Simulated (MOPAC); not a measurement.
**CH5O2Si (SMILES [CH2][SiH](O)O): a chain of runs**

We compute a structure relaxation (doublet CH5O2Si, PM6-DH2), then the harmonic vibrations (doublet CH5O2Si, PM6-DH2), then the charge distribution (doublet CH5O2Si, PM6-DH2), then the energy (quartet CH5O2Si, PM6-DH2), then a structure relaxation (quartet CH5O2Si, PM6-DH2) of CH5O2Si. 

The results are computed with MOPAC 23.2.5.

2 further runs of the same task are left out: 1 that didn't finish, 1 set aside as unsound or not needed.

**1. The structure to begin with**

The species is CH5O2Si (9 atoms), meant as a doublet with charge 0. As SMILES, `[CH2][SiH](O)O`. The coordinates come from a GFN2-xTB relaxation. This is one conformer, not always the lowest. The run starts from this shape.

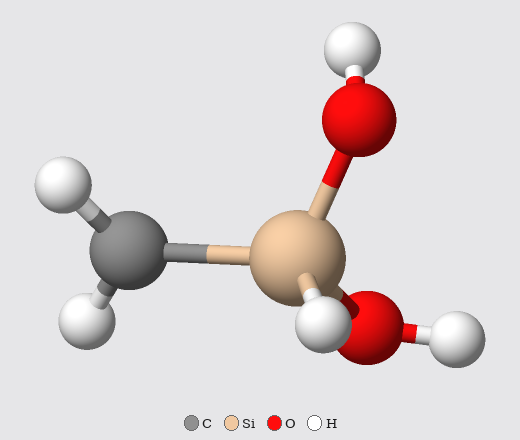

The structure, seen from a chosen angle (carbon grey, silicon light orange, oxygen red, hydrogen white).

**2. A geometry optimisation at PM6-DH2 (COSMO acetonitrile) (run 1)**

Contents of calc.mop:

```
GRADIENTS EPS=35.7 GNORM=0.1 CYCLES=300 DOUBLET PM6-DH2 AUX(PRECISION=6) THREADS=1
optimise of CH5O2Si

C     -0.912650 +1     0.222030 +1    -1.174590 +1
Si     0.214500 +1     0.293380 +1     0.288560 +1
O      1.689390 +1    -0.352060 +1     0.012370 +1
O     -0.619740 +1    -0.499420 +1     1.448120 +1
H     -1.980950 +1     0.213100 +1    -1.071230 +1
H     -0.555430 +1     0.368830 +1    -2.178290 +1
H      0.611440 +1     1.626700 +1     0.732350 +1
H      1.784690 +1    -1.223830 +1    -0.362330 +1
H     -0.231260 +1    -0.648730 +1     2.305040 +1
```

Command:

```bash
$ mopac calc.mop
```

calc.out:

```text
MOPAC v23.2.5
PM6-DH2 CALCULATION RESULTS

 *  PM6-DH2    - CORRECT DISPERSION AND HYDROGEN BOND TERMS USING PM6-DH2
 *  DOUBLET    - SPIN STATE DEFINED AS A DOUBLET
 *  EPS=35.7   - USE COSMO IMPLICIT SOLVATION MODEL
 *  THREADS=1  - MULTI-THREADING NOT USED
 *  CYCLES=    - DO A MAXIMUM OF 300 STEPS
 *  GNORM      - EXIT WHEN GRADIENT NORM DROPS BELOW 0.100
 *  AUX        - OUTPUT AUXILIARY INFORMATION
 *  GRADIENTS  - ALL GRADIENTS TO BE PRINTED
GRADIENTS EPS=35.7 GNORM=0.1 CYCLES=300 DOUBLET PM6-DH2 AUX(PRECISION=6) THREADS=1
 optimise of CH5O2Si

   ATOM   CHEMICAL          X               Y               Z
  NUMBER   SYMBOL      (ANGSTROMS)     (ANGSTROMS)     (ANGSTROMS)

     1       C         -0.91265000  *   0.22203000  *  -1.17459000  *
     2      Si          0.21450000  *   0.29338000  *   0.28856000  *
     3       O          1.68939000  *  -0.35206000  *   0.01237000  *
     4       O         -0.61974000  *  -0.49942000  *   1.44812000  *
     5       H         -1.98095000  *   0.21310000  *  -1.07123000  *
     6       H         -0.55543000  *   0.36883000  *  -2.17829000  *
     7       H          0.61144000  *   1.62670000  *   0.73235000  *
     8       H          1.78469000  *  -1.22383000  *  -0.36233000  *
     9       H         -0.23126000  *  -0.64873000  *   2.30504000  *

          CARTESIAN COORDINATES

    NO.       ATOM           X           Y           Z

     1         C         -0.9127      0.2220     -1.1746
     2        Si          0.2145      0.2934      0.2886
     3         O          1.6894     -0.3521      0.0124
     4         O         -0.6197     -0.4994      1.4481
     5         H         -1.9809      0.2131     -1.0712
     6         H         -0.5554      0.3688     -2.1783
     7         H          0.6114      1.6267      0.7324
     8         H          1.7847     -1.2238     -0.3623
     9         H         -0.2313     -0.6487      2.3050

           Empirical Formula: C H5 O2 Si  =     9 atoms

      MOLECULAR POINT GROUP   :   C1

 DOUBLET STATE CALCULATION

          UHF CALCULATION, NO. OF ALPHA ELECTRONS =   13
                           NO. OF BETA  ELECTRONS =   12

          Geometry optimization using EF

          *********************************************
          *                                           *
          *                 WARNING                   *
          *                                           *
          *********************************************

          Dispersion parameters missing for Silicon

          *********************************************
          *                                           *
          *              END OF WARNING               *
          *                                           *
          *********************************************

          DIAGONAL MATRIX USED AS START HESSIAN

 CYCLE:     1 TIME:   0.016 TIME LEFT:  2.00D  GRAD.:    52.290 HEAT: -131.0719
 CYCLE:     2 TIME:   0.016 TIME LEFT:  2.00D  GRAD.:    54.887 HEAT: -132.0528
 CYCLE:     3 TIME:   0.008 TIME LEFT:  2.00D  GRAD.:    45.391 HEAT: -133.7128
 CYCLE:     4 TIME:   0.008 TIME LEFT:  2.00D  GRAD.:    46.346 HEAT: -135.8658
 CYCLE:     5 TIME:   0.008 TIME LEFT:  2.00D  GRAD.:    45.679 HEAT: -138.3223
 CYCLE:     6 TIME:   0.012 TIME LEFT:  2.00D  GRAD.:    64.176 HEAT: -139.8511
 CYCLE:     7 TIME:   0.008 TIME LEFT:  2.00D  GRAD.:    44.635 HEAT: -142.0035
 CYCLE:     8 TIME:   0.008 TIME LEFT:  2.00D  GRAD.:    20.894 HEAT: -143.3280
 CYCLE:     9 TIME:   0.008 TIME LEFT:  2.00D  GRAD.:    25.745 HEAT: -143.9797
 CYCLE:    10 TIME:   0.008 TIME LEFT:  2.00D  GRAD.:    21.984 HEAT: -144.6258
 CYCLE:    11 TIME:   0.004 TIME LEFT:  2.00D  GRAD.:    13.885 HEAT: -145.1383
 CYCLE:    12 TIME:   0.012 TIME LEFT:  2.00D  GRAD.:    13.744 HEAT: -145.8181
 CYCLE:    13 TIME:   0.008 TIME LEFT:  2.00D  GRAD.:    13.100 HEAT: -146.0322
 CYCLE:    14 TIME:   0.008 TIME LEFT:  2.00D  GRAD.:     9.025 HEAT: -146.3310
 CYCLE:    15 TIME:   0.008 TIME LEFT:  2.00D  GRAD.:     8.074 HEAT: -146.4919
 CYCLE:    16 TIME:   0.008 TIME LEFT:  2.00D  GRAD.:     9.622 HEAT: -146.7720
 CYCLE:    17 TIME:   0.008 TIME LEFT:  2.00D  GRAD.:     7.656 HEAT: -146.9515
 CYCLE:    18 TIME:   0.008 TIME LEFT:  2.00D  GRAD.:     4.303 HEAT: -147.0402
 CYCLE:    19 TIME:   0.004 TIME LEFT:  2.00D  GRAD.:     3.369 HEAT: -147.0602
 CYCLE:    20 TIME:   0.008 TIME LEFT:  2.00D  GRAD.:     3.870 HEAT: -147.0697
 CYCLE:    21 TIME:   0.008 TIME LEFT:  2.00D  GRAD.:     4.543 HEAT: -147.1029
 CYCLE:    22 TIME:   0.008 TIME LEFT:  2.00D  GRAD.:     3.437 HEAT: -147.1406
 CYCLE:    23 TIME:   0.008 TIME LEFT:  2.00D  GRAD.:     2.721 HEAT: -147.1618
 CYCLE:    24 TIME:   0.008 TIME LEFT:  2.00D  GRAD.:     2.164 HEAT: -147.1710
 CYCLE:    25 TIME:   0.008 TIME LEFT:  2.00D  GRAD.:     1.500 HEAT: -147.1731
 CYCLE:    26 TIME:   0.008 TIME LEFT:  2.00D  GRAD.:     1.034 HEAT: -147.1741
 CYCLE:    27 TIME:   0.008 TIME LEFT:  2.00D  GRAD.:     0.801 HEAT: -147.1690
 CYCLE:    28 TIME:   0.008 TIME LEFT:  2.00D  GRAD.:     0.761 HEAT: -147.1696
 CYCLE:    29 TIME:   0.008 TIME LEFT:  2.00D  GRAD.:     0.595 HEAT: -147.1712
 CYCLE:    30 TIME:   0.008 TIME LEFT:  2.00D  GRAD.:     0.408 HEAT: -147.1729
 CYCLE:    31 TIME:   0.008 TIME LEFT:  2.00D  GRAD.:     0.394 HEAT: -147.1814
 CYCLE:    32 TIME:   0.008 TIME LEFT:  2.00D  GRAD.:     0.603 HEAT: -147.1778
 CYCLE:    33 TIME:   0.008 TIME LEFT:  2.00D  GRAD.:     0.462 HEAT: -147.1746
 CYCLE:    34 TIME:   0.020 TIME LEFT:  2.00D  GRAD.:     0.384 HEAT: -147.1737

     TRUST RADIUS NOW LESS THAN  0.00010 OPTIMIZATION TERMINATING
      THE GEOMETRY MAY NOT BE COMPLETELY OPTIMIZED
      (TO CONTINUE, ADD 'LET DDMIN=0.0' TO THE KEYWORD LINE)

 -------------------------------------------------------------------------------
 GRADIENTS EPS=35.7 GNORM=0.1 CYCLES=300 DOUBLET PM6-DH2 AUX(PRECISION=6) THREADS=1
 optimise of CH5O2Si

     GEOMETRY OPTIMISED USING EIGENVECTOR FOLLOWING (EF).
     SCF FIELD WAS ACHIEVED

                              PM6-DH2 CALCULATION

          FINAL HEAT OF FORMATION =       -147.18138 KCAL/MOL =    -615.80689 KJ/MOL
          VAN DER WAALS AREA      =        107.76 SQUARE ANGSTROMS

          DIELECTRIC ENERGY       =         -0.32258 EV
          COSMO AREA              =        107.76 SQUARE ANGSTROMS
          COSMO VOLUME            =         92.89 CUBIC ANGSTROMS

          GRADIENT NORM           =          0.39410          =       0.13137 PER ATOM
          IONIZATION POTENTIAL    =          9.957234 EV
          ALPHA SOMO LUMO (EV)    =         -9.957  0.832
          BETA  SOMO LUMO (EV)    =        -10.672 -0.704
          NO. OF ALPHA ELECTRONS  =         13
          NO. OF BETA  ELECTRONS  =         12
          MOLECULAR WEIGHT        =         77.1348         POINT GROUP:  C1

          MOLECULAR DIMENSIONS (Angstroms)

            Atom       Atom       Distance
            H     9    H     6     4.57060
            H     5    H     8     4.42366
            H     7    H     5     2.29436

          SCF CALCULATIONS        =         46

          WALL-CLOCK TIME         =      0.355 SECONDS
          COMPUTATION TIME        =      0.359 SECONDS

          LARGEST ATOMIC GRADIENTS

          Atom     Label                     Cartesian Gradients           Cartesian Coordinates       |Gradient|
                                           X          Y          Z        X          Y          Z

             4       O                   0.071     -0.195     -0.058   -0.48733   -0.36544    1.52902      0.215
             6       H                   0.114     -0.103     -0.015   -0.54306    0.46876   -2.12976      0.154
             9       H                  -0.106     -0.019     -0.085   -0.84184   -0.81600    2.24638      0.137
             8       H                  -0.055      0.066      0.098    2.31468   -0.93372   -0.28447      0.130
             1       C                  -0.012      0.119      0.015   -0.90355    0.25093   -1.13359      0.120
             3       O                   0.083      0.019     -0.081    1.56628   -0.43531   -0.10514      0.117
             2      Si                  -0.014     -0.006      0.094    0.22230    0.22067    0.29023      0.095
             5       H                  -0.029      0.079     -0.003   -1.97415    0.14171   -1.07300      0.084
             7       H                  -0.051      0.040      0.034    0.56322    1.55726    0.66193      0.073

       FINAL  POINT  AND  DERIVATIVES

   PARAMETER     ATOM    TYPE            VALUE        GRADIENT
      1          1  C    CARTESIAN X    -0.903553     -0.012301  KCAL/ANGSTROM
      2          1  C    CARTESIAN Y     0.250928      0.118560  KCAL/ANGSTROM
      3          1  C    CARTESIAN Z    -1.133590      0.014986  KCAL/ANGSTROM
      4          2 Si    CARTESIAN X     0.222302     -0.014184  KCAL/ANGSTROM
      5          2 Si    CARTESIAN Y     0.220666     -0.005963  KCAL/ANGSTROM
      6          2 Si    CARTESIAN Z     0.290227      0.093786  KCAL/ANGSTROM
      7          3  O    CARTESIAN X     1.566281      0.083473  KCAL/ANGSTROM
      8          3  O    CARTESIAN Y    -0.435306      0.018825  KCAL/ANGSTROM
      9          3  O    CARTESIAN Z    -0.105143     -0.080519  KCAL/ANGSTROM
     10          4  O    CARTESIAN X    -0.487331      0.070505  KCAL/ANGSTROM
     11          4  O    CARTESIAN Y    -0.365437     -0.194622  KCAL/ANGSTROM
     12          4  O    CARTESIAN Z     1.529022     -0.057535  KCAL/ANGSTROM
     13          5  H    CARTESIAN X    -1.974147     -0.029278  KCAL/ANGSTROM
     14          5  H    CARTESIAN Y     0.141707      0.078859  KCAL/ANGSTROM
     15          5  H    CARTESIAN Z    -1.073004     -0.002888  KCAL/ANGSTROM
     16          6  H    CARTESIAN X    -0.543056      0.113974  KCAL/ANGSTROM
     17          6  H    CARTESIAN Y     0.468758     -0.102570  KCAL/ANGSTROM
     18          6  H    CARTESIAN Z    -2.129757     -0.014569  KCAL/ANGSTROM
     19          7  H    CARTESIAN X     0.563218     -0.050704  KCAL/ANGSTROM
     20          7  H    CARTESIAN Y     1.557262      0.039783  KCAL/ANGSTROM
     21          7  H    CARTESIAN Z     0.661927      0.034250  KCAL/ANGSTROM
     22          8  H    CARTESIAN X     2.314677     -0.055246  KCAL/ANGSTROM
     23          8  H    CARTESIAN Y    -0.933722      0.065715  KCAL/ANGSTROM
     24          8  H    CARTESIAN Z    -0.284469      0.097547  KCAL/ANGSTROM
     25          9  H    CARTESIAN X    -0.841844     -0.106236  KCAL/ANGSTROM
     26          9  H    CARTESIAN Y    -0.816000     -0.018588  KCAL/ANGSTROM
     27          9  H    CARTESIAN Z     2.246376     -0.085056  KCAL/ANGSTROM

   ATOM   CHEMICAL          X               Y               Z
  NUMBER   SYMBOL      (ANGSTROMS)     (ANGSTROMS)     (ANGSTROMS)

     1       C         -0.90355261  *   0.25092827  *  -1.13359031  *
     2      Si          0.22230166  *   0.22066568  *   0.29022695  *
     3       O          1.56628145  *  -0.43530557  *  -0.10514302  *
     4       O         -0.48733099  *  -0.36543735  *   1.52902216  *
     5       H         -1.97414701  *   0.14170725  *  -1.07300436  *
     6       H         -0.54305646  *   0.46875826  *  -2.12975697  *
     7       H          0.56321801  *   1.55726194  *   0.66192664  *
     8       H          2.31467673  *  -0.93372231  *  -0.28446949  *
     9       H         -0.84184442  *  -0.81600007  *   2.24637622  *

                             CARTESIAN COORDINATES

   1    C       -0.903552607     0.250928266    -1.133590314
   2   Si        0.222301665     0.220665685     0.290226949
   3    O        1.566281450    -0.435305572    -0.105143023
   4    O       -0.487330989    -0.365437348     1.529022163
   5    H       -1.974147008     0.141707254    -1.073004363
   6    H       -0.543056462     0.468758262    -2.129756967
   7    H        0.563218009     1.557261940     0.661926635
   8    H        2.314676732    -0.933722310    -0.284469494
   9    H       -0.841844423    -0.816000070     2.246376219

           Empirical Formula: C H5 O2 Si  =     9 atoms

      MOLECULAR POINT GROUP   :   C1

          ALPHA EIGENVALUES
 -30.86354 -30.38094 -23.65449 -21.36176 -19.51678 -15.20370 -14.92067 -14.66509
 -13.97547 -13.53403 -13.15058 -10.96985  -9.95723   0.83222   1.09941   1.69088
   1.97704   2.17196   2.57338   4.50196   4.61553   5.30660   6.11764   6.41946
   6.47861   6.52526

           BETA EIGENVALUES
 -30.85219 -30.36808 -23.31310 -21.26798 -19.51328 -15.18621 -14.87006 -14.50389
 -13.92097 -13.33833 -13.01483 -10.67233  -0.70404   1.08304   1.56582   1.74623
   1.99438   2.57088   2.62016   4.50701   4.80507   5.29590   6.31225   6.44705
   6.51692   6.73641

              NET ATOMIC CHARGES AND DIPOLE CONTRIBUTIONS

  ATOM NO.   TYPE          CHARGE      No. of ELECS.   s-Pop       p-Pop       d-Pop
    1          C          -0.416420        4.4164     1.18240     3.23402
    2         Si           0.185190        3.8148     1.00377     1.34889     1.46215
    3          O          -0.439320        6.4393     1.54735     4.89197
    4          O          -0.433126        6.4331     1.54702     4.88611
    5          H           0.148391        0.8516     0.85161
    6          H           0.153738        0.8463     0.84626
    7          H           0.039455        0.9605     0.96054
    8          H           0.380546        0.6195     0.61945
    9          H           0.381545        0.6185     0.61846
 DIPOLE           X         Y         Z       TOTAL
 POINT-CHG.     0.700    -1.087     0.951     1.605
 HYBRID        -0.207    -1.214    -0.251     1.257
 SUM            0.494    -2.301     0.700     2.455

          ATOMIC ORBITAL ELECTRON POPULATIONS

     Atom    s        px        py        pz      x^2-y^2     xz        z^2       yz        xy
    1  C   1.18240   1.14486   0.92888   1.16027
    2 Si   1.00377   0.41397   0.49688   0.43803   0.35909   0.35963   0.29700   0.21112   0.23531
    3  O   1.54735   1.48384   1.65734   1.75080
    4  O   1.54702   1.69760   1.67439   1.51412
    5  H   0.85161
    6  H   0.84626
    7  H   0.96054
    8  H   0.61945
    9  H   0.61846

                    (SZ)    =    0.500000
                    (S**2)  =    0.754039

          ATOMIC ORBITAL SPIN POPULATIONS

    Atom   Total    s     px     py     pz   x^2-y^2  xz     z^2    yz     xy
         Atomic
    1  C  1.0155  0.023  0.046  0.876  0.070
    2 Si  0.0465 -0.007 -0.001  0.012 -0.005 -0.003 -0.006 -0.003  0.035  0.026
    3  O  0.0054  0.001  0.001  0.001  0.002
    4  O  0.0014  0.000  0.000  0.001  0.000
    5  H -0.0327 -0.033
    6  H -0.0325 -0.033
    7  H -0.0025 -0.003
    8  H -0.0006 -0.001
    9  H -0.0005 -0.000

 *                    *
 * JOB ENDED NORMALLY *
 *                    *

 TOTAL JOB TIME:             0.36 SECONDS

 == MOPAC DONE ==
```

It took 0.38 s on 1 thread of Arm Neoverse N1, shared host.

Step by step:

| step | energy from the first frame kept (eV) | largest force (eV/Å) |
| --- | --- | --- |
| 0 | 0.0000 | 1.3097 |
| 2 | -0.1145 | 0.8745 |
| 4 | -0.3144 | 1.1275 |
| 6 | -0.4740 | 1.4831 |
| 8 | -0.5597 | 0.7476 |
| 10 | -0.6100 | 0.3065 |
| 12 | -0.6487 | 0.3883 |
| 14 | -0.6687 | 0.1749 |
| 16 | -0.6886 | 0.2100 |
| 18 | -0.6933 | 0.0729 |
| 20 | -0.6952 | 0.1027 |
| 22 | -0.6977 | 0.0519 |
| 24 | -0.6982 | 0.0379 |
| 26 | -0.6980 | 0.0167 |
| 28 | -0.6981 | 0.0126 |
| 30 | -0.6986 | 0.0093 |
| 32 | -0.6983 | 0.0100 |
| 33 | -0.6982 | 0.0076 |

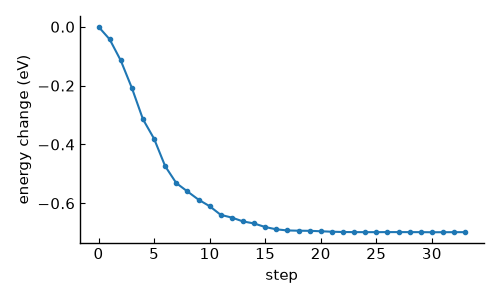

Energy along the run.

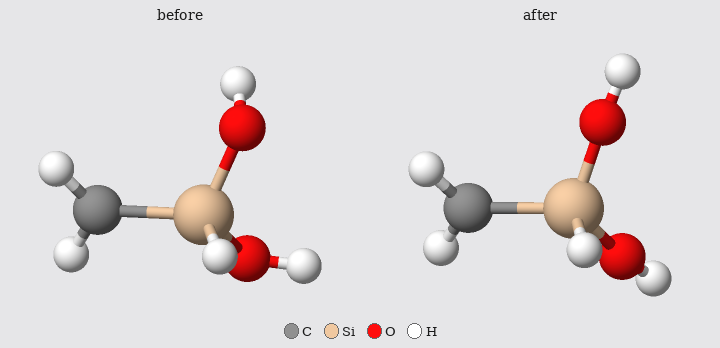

Before and after, at one scale.

After the run. Bond lengths: C1–Si2 1.815 Å, Si2–O3 1.547 Å, Si2–O4 1.543 Å, C1–H5 1.078 Å, C1–H6 1.082 Å, Si2–H7 1.429 Å, O3–H8 0.917 Å, O4–H9 0.918 Å. Some angles: C1–Si2–O3 110.2°, C1–Si2–O4 110.5°, O3–Si2–O4 116.3°, C1–Si2–H7 109.7°, O3–Si2–H7 104.8°, O4–Si2–H7 104.8°, Si2–C1–H5 124.8°, Si2–C1–H6 121.3°, Si2–O3–H8 171.8°, Si2–O4–H9 172.3°.

**3. Vibrational wavenumbers at PM6-DH2 (COSMO acetonitrile) (run 2)**

Contents of ch5o2si.mop:

```
PM6-DH2 EPS=35.7 DOUBLET FORCE UHF THERMO(200,400,100) THREADS=1 AUX(PRECISION=6)
frequencies of CH5O2Si

C -0.903553 1 0.250928 1 -1.133590 1
Si 0.222302 1 0.220666 1 0.290227 1
O 1.566281 1 -0.435306 1 -0.105143 1
O -0.487331 1 -0.365437 1 1.529022 1
H -1.974147 1 0.141707 1 -1.073004 1
H -0.543056 1 0.468758 1 -2.129757 1
H 0.563218 1 1.557262 1 0.661927 1
H 2.314677 1 -0.933722 1 -0.284469 1
H -0.841844 1 -0.816000 1 2.246376 1
```

Command:

```bash
$ mopac ch5o2si.mop
```

ch5o2si.out, shortened:

```text
MOPAC v23.2.5
PM6-DH2 CALCULATION RESULTS
[...]
           Empirical Formula: C H5 O2 Si  =     9 atoms
      MOLECULAR POINT GROUP   :   C1
[...]
          *                 WARNING                   *
          *                                           *
[...]
 DIPOLE           X         Y         Z       TOTAL
 POINT-CHG.     1.205     0.462    -0.974     1.617
 HYBRID        -0.303     0.520    -1.096     1.250
 SUM            0.902     0.982    -2.069     2.462
          GRADIENT NORM =   2.34459
                              **** WARNING ****
[...]
           GRADIENT NORM SHOULD BE LESS THAN ABOUT 1.0 FOR THERMO
[...]
         ENERGY IS NOT MEANINGFULL. ZERO POINT ENERGY PRINTED
[...]
 FREQUENCY          -296.76         O 3 -- H 8        -270.0% (-96.1%)      1.0%
[...]
 FREQUENCY           -44.59         C 1 -- H 6         +49.7% (-99.9%)      0.0%
[...]
 FREQUENCY          2297.37         O 4 -- H 9         +57.2% ( 75.8%)    100.0%
[...]
 FREQUENCY          2307.84         O 3 -- H 8         +57.2% ( 75.5%)     99.9%
[...]
 FREQUENCY          2692.92         C 1 -- H 6         +60.4% ( 79.9%)     98.6%
[...]
 FREQUENCY          2734.99         C 1 -- H 5         +61.7% ( 77.2%)     98.3%
[...]
 * JOB ENDED NORMALLY *
[...]
```

Run time: 0.58 s. Hardware: 1 thread of Arm Neoverse N1, shared host.

(Part 1 of 3 ends here.)
